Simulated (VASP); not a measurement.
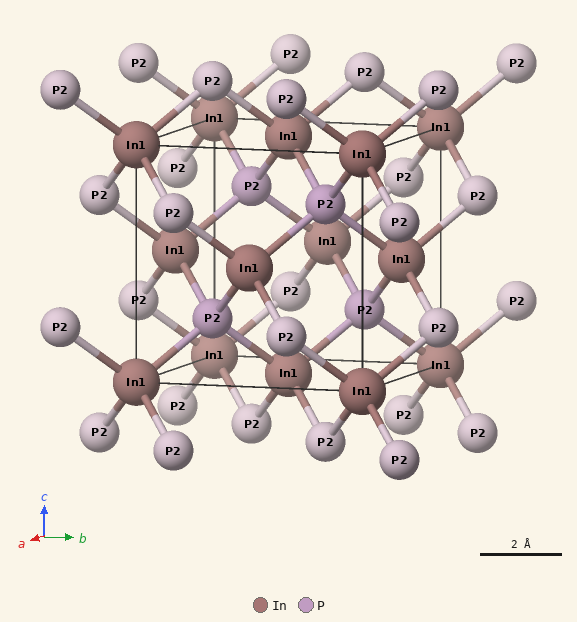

*The structure (ball-and-stick view of the cell 4 times as large as that of the calculation, set on its symmetry axes, seen slightly off an axis; neighbours outside the cell are drawn fainter; atoms are numbered from 1 in the order of the input).*

Near neighbours in the crystal (not all of them lie inside the picture): In has 4 P at 2.58 Å; P has 4 In at 2.58 Å.

## Potential calculation, with input and output: InP (part 1 of 2)

The run: potential calculation of InP (2 atoms in the cell). Method and program: Kohn-Sham DFT of a periodic cell, PBE, spin-orbit coupling, VASP PAW PBE potentials, recommended (VASP 6.6.1).

The structure was built on a prototype by a generator; it need not be a known phase.

### OSZICAR
```
N       E                     dE             d eps       ncg     rms          rms(c)
DAV:   1     0.150066887461E+03    0.15007E+03   -0.82156E+03  3796   0.154E+03
DAV:   2     0.702498877541E+01   -0.14304E+03   -0.13860E+03  3826   0.379E+02
DAV:   3    -0.816984543114E+01   -0.15195E+02   -0.14989E+02  4838   0.137E+02
DAV:   4    -0.880786491302E+01   -0.63802E+00   -0.63584E+00  4596   0.286E+01
DAV:   5    -0.884188726819E+01   -0.34022E-01   -0.34015E-01  5968   0.607E+00    0.532E+00
DAV:   6    -0.846010494175E+01    0.38178E+00   -0.65235E-01  5260   0.153E+01    0.312E+00
DAV:   7    -0.844315484999E+01    0.16950E-01   -0.26554E-01  5928   0.389E+00    0.135E+00
DAV:   8    -0.844242414972E+01    0.73070E-03   -0.19356E-02  5374   0.214E+00    0.742E-01
DAV:   9    -0.844305052987E+01   -0.62638E-03   -0.20060E-03  4150   0.388E-01    0.206E-01
DAV:  10    -0.844317953401E+01   -0.12900E-03   -0.13447E-03  5352   0.662E-01    0.113E-01
DAV:  11    -0.844333564010E+01   -0.15611E-03   -0.44604E-04  4348   0.282E-01    0.180E-02
DAV:  12    -0.844333903297E+01   -0.33929E-05   -0.29155E-05  5716   0.544E-02    0.183E-02
DAV:  13    -0.844333997578E+01   -0.94281E-06   -0.45337E-06  4216   0.175E-02
   1 F= -.84433400E+01 E0= -.84433400E+01  d E =-.108861E-20  mag=     0.0000     0.0000    -0.0000
```

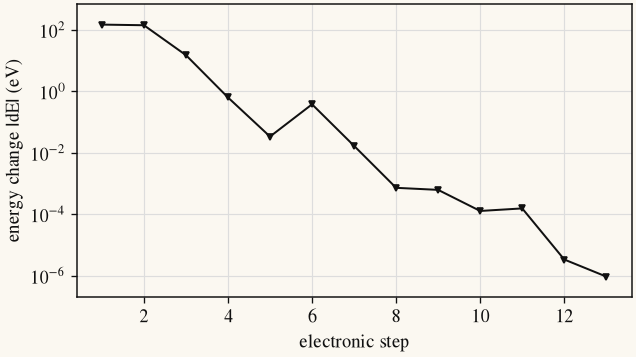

*Convergence of the self-consistent field: energy change |dE| against the electronic step.*

It takes 13 electronic steps. The density is held fixed in the first few steps, and dE rises again when its update begins.

### Parts of OUTCAR
```
EDIFF = 1E-6
   ENCUT = 520
   GGA = PE
   ISIF = 2
   ISMEAR = 0
   LASPH = T
   LORBIT = 11
   LREAL = F
   LSORBIT = T
   NELM = 60
   PREC = Accurate

 ion  position               nearest neighbor table
   1  0.000  0.000  0.000-   2 2.58   2 2.58   2 2.58   2 2.58
   2  0.250  0.250  0.250-   1 2.58   1 2.58   1 2.58   1 2.58

  LATTYP: Found a face centered cubic cell.
 ALAT       =     5.9586644564

  Lattice vectors:

 A1 = (   0.0000000000,   2.9793322282,   2.9793322282)
 A2 = (   2.9793322282,   0.0000000000,   2.9793322282)
 A3 = (   2.9793322282,   2.9793322282,   0.0000000000)

Analysis of symmetry for initial positions (statically):
=====================================================================
 Subroutine PRICEL returns:
 Original cell was already a primitive cell.

 Routine SETGRP: Setting up the symmetry group for a
 face centered cubic supercell.

 Subroutine GETGRP returns: Found 24 space group operations
 (whereof 24 operations were pure point group operations)
 out of a pool of 48 trial point group operations.

The static configuration has the point symmetry T_d .

Analysis of symmetry for dynamics (positions and initial velocities):
=====================================================================
 Subroutine PRICEL returns:
 Original cell was already a primitive cell.

 Routine SETGRP: Setting up the symmetry group for a
 face centered cubic supercell.

 Subroutine GETGRP returns: Found 24 space group operations
 (whereof 24 operations were pure point group operations)
 out of a pool of 48 trial point group operations.

The dynamic configuration has the point symmetry T_d .

Analysis of structural, dynamic, and magnetic symmetry:
=====================================================================
 Subroutine PRICEL returns:
 Original cell was already a primitive cell.

 Routine SETGRP: Setting up the symmetry group for a
 face centered cubic supercell.

 Subroutine GETGRP returns: Found 24 space group operations
 (whereof 24 operations were pure point group operations)
 out of a pool of 48 trial point group operations.

The overall configuration has the point symmetry T_d .

 Subroutine INISYM returns: Found 24 space group operations
 (whereof 24 operations are pure point group operations),
 and found     1 'primitive' translations

----------------------------------------------------------------------------------------

                                     Primitive cell

  volume of cell :      52.8916

  direct lattice vectors                    reciprocal lattice vectors
     0.000000000  2.979332228  2.979332228    -0.167822841  0.167822841  0.167822841
     2.979332228  0.000000000  2.979332228     0.167822841 -0.167822841  0.167822841
     2.979332228  2.979332228  0.000000000     0.167822841  0.167822841 -0.167822841

  length of vectors
     4.213412044  4.213412044  4.213412044     0.290677688  0.290677688  0.290677688

  position of ions in fractional coordinates (direct lattice)
     0.000000000  0.000000000  0.000000000
     0.250000000  0.250000000  0.250000000

  ion indices of the primitive-cell ions
   primitive index   ion index
                 1           1
                 2           2

----------------------------------------------------------------------------------------

 KPOINTS: k-points

Automatic generation of k-mesh.
 Grid dimensions read from file:
 generate k-points for:   10   10   10

 Generating k-lattice:

  Cartesian coordinates                     Fractional coordinates (reciprocal lattice)
    -0.016782284  0.016782284  0.016782284     0.100000000  0.000000000  0.000000000
     0.016782284 -0.016782284  0.016782284     0.000000000  0.100000000  0.000000000
     0.016782284  0.016782284 -0.016782284     0.000000000  0.000000000  0.100000000

  Length of vectors
     0.029067769  0.029067769  0.029067769

  Shift w.r.t. Gamma in fractional coordinates (k-lattice)
     0.000000000  0.000000000  0.000000000

 Subroutine IBZKPT returns following result:
 ===========================================

 Found     73 irreducible k-points:

 Following reciprocal coordinates:
            Coordinates               Weight
  0.000000  0.000000  0.000000      1.000000
  0.100000  0.000000  0.000000      4.000000
 -0.100000  0.000000  0.000000      4.000000
  0.200000  0.000000  0.000000      4.000000
 -0.200000  0.000000  0.000000      4.000000
  0.300000  0.000000  0.000000      4.000000
 -0.300000  0.000000  0.000000      4.000000
  0.400000  0.000000  0.000000      4.000000
 -0.400000  0.000000  0.000000      4.000000
  0.500000  0.000000  0.000000      4.000000
  0.100000  0.100000  0.000000      6.000000
  0.200000  0.100000  0.000000     12.000000
 -0.200000 -0.100000  0.000000     12.000000
  0.300000  0.100000  0.000000     12.000000
 -0.300000 -0.100000  0.000000     12.000000
  0.400000  0.100000  0.000000     12.000000
 -0.400000 -0.100000  0.000000     12.000000
  0.500000  0.100000  0.000000     12.000000
  0.500000 -0.100000  0.000000     12.000000
 -0.400000  0.100000  0.000000     12.000000
  0.400000 -0.100000  0.000000     12.000000
 -0.300000  0.100000  0.000000     12.000000
  0.300000 -0.100000  0.000000     12.000000
 -0.200000  0.100000  0.000000     12.000000
 [... further k-points ...]
   k-points           NKPTS =     73   k-points in BZ     NKDIM =     73   number of bands    NBANDS=     26
   number of dos      NEDOS =    301   number of ions     NIONS =      2
   total plane-waves  NPLWV =  32768
   dimension x,y,z NGX =    32 NGY =   32 NGZ =   32
   dimension x,y,z NGXF=    64 NGYF=   64 NGZF=   64
   ions per type =               1   1
   NGX,Y,Z   is equivalent  to a cutoff of  12.63, 12.63, 12.63 a.u.
   NGXF,Y,Z  is equivalent  to a cutoff of  25.25, 25.25, 25.25 a.u.
 SYSTEM =  unknown system
   PREC   = accura    normal or accurate (medium, high low for compatibility)
   ISTART =      0    job   : 0-new  1-cont  2-samecut
   ICHARG =      2    charge: 1-file 2-atom 10-const
   ISPIN  =      1    spin polarized calculation?
   LNONCOLLINEAR =      T non collinear calculations
   LSORBIT =      T    spin-orbit coupling
   LASPH  =      T    aspherical Exc in radial PAW
   ENCUT  =  520.0 eV  38.22 Ry    6.18 a.u.   7.83  7.83  7.83*2*pi/ulx,y,z
   NELM   =     60;   NELMIN=  2; NELMDL= -5     # of ELM steps
   EDIFF  = 0.1E-05   stopping-criterion for ELM
   LREAL  =      F    real-space projection
   EDIFFG = 0.1E-04   stopping-criterion for IOM
   NSW    =      0    number of steps for IOM
   IBRION =     -1    ionic relax: 0-MD 1-quasi-New 2-CG
   NFREE  =      0    steps in history (QN), initial steepest desc. (CG)
   ISIF   =      2    stress and relaxation
   ISYM   =      2    0-nonsym 1-usesym 2-fastsym
   POTIM  = 0.5000    time-step for ionic-motion
   TEBEG  =    0.0;   TEEND  =   0.0 temperature during run
   PSTRESS=    0.0 pullay stress
   NELECT =      18.0000    total number of electrons
   NUPDOWN=      -1.0000    fix difference up-down
   EMIN   =  10.00;   EMAX   =-10.00  energy-range for DOS
   EFERMI =   0.00;   METHOD = LEGACY
   ISMEAR =     0;   SIGMA  =   0.02  broadening in eV -4-tet -1-fermi 0-gaus
   EFERMI_NEDOS =   21; number of points for ismear=-14 and -15
   IALGO  =     38    algorithm
   IMIX   =      4    mixing-type and parameters
     AMIX     =   0.40;   BMIX     =  1.00
     AMIX_MAG =   1.60;   BMIX_MAG =  1.00
  volume/ion in A,a.u.               =      26.45       178.47
  Fermi-wavevector in a.u.,A,eV,Ry     =   1.142975  2.159910 17.774540  1.306392
  Thomas-Fermi vector in A             =   2.279671
   LORBIT       =     11    0 simple, 1 ext, 2 COOP (PROOUT), +10 PAW based schemes
   GGA     = PE    functional components
   LHFCALC =     F    Hartree Fock is set to
   AEXX    =    0.0000 exact exchange contribution
   IVDW    =     0    specifies the selected vdW correction
   LEPSILON=     F    determine dielectric tensor
   LRPA    =     F    only Hartree local field effects (RPA)
 Gauss-broadening in eV      SIGMA  =   0.02
  energy-cutoff  :      520.00
  volume of cell :       52.89
 maximum number of plane-waves:      2880
   NGX = 15   NGY = 15   NGZ = 15

 number of electron      18.0000005 magnetization      -0.0000000     -0.0000000      0.0000000

 number of electron      18.0000005 magnetization      -0.0000000     -0.0000000     -0.0000000

 number of electron      18.0000005 magnetization       0.0000000      0.0000000      0.0000000

 number of electron      18.0000005 magnetization       0.0000000      0.0000000     -0.0000000

 Free energy of the ion-electron system (eV)
  ---------------------------------------------------
  ext. energy  EPLUGINS =         0.00000000
  ---------------------------------------------------
  free energy    TOTEN  =        -8.44333998 eV

  energy without entropy =       -8.44333998  energy(sigma->0) =       -8.44333998

 E-fermi :   4.8117     XC(G=0):  -9.0651     alpha+bet :-10.5652

 val. band max:        4.6891122690   @ k =   0.0000   0.0000   0.0000
 cond. band min:       5.1018364170   @ k =   0.0000   0.0000   0.0000
 fundamental gap:      0.4127241480
 Fermi energy:         4.8117015675

 k-point     1 :       0.0000    0.0000    0.0000
  band No.  band energies     occupation
      1      -9.8929      1.00000
      2      -9.8929      1.00000
      3      -9.8929      1.00000
      4      -9.8929      1.00000
      5      -9.1016      1.00000
      6      -9.1016      1.00000
      7      -9.0147      1.00000
      8      -9.0147      1.00000
      9      -9.0147      1.00000
     10      -9.0147      1.00000
     11      -6.5298      1.00000
     12      -6.5298      1.00000
     13       4.5937      1.00000
     14       4.5937      1.00000
     15       4.6891      1.00000
     16       4.6891      1.00000
     17       4.6891      1.00000
     18       4.6891      1.00000
     19       5.1018      0.00000
     20       5.1018      0.00000
     21       8.4542      0.00000
     22       8.4542      0.00000
     23       8.8925      0.00000
     24       8.8925      0.00000
     25       8.8925      0.00000
     26       8.8925      0.00000
```

The VASP run behind this (2 atoms in its input) took 95 s of wall time on one MPI rank of Intel Xeon 6975P-C (Granite Rapids). The command was `mpirun -np 1 vasp_ncl > vasp.out`. The host was shared, so the time is rough.
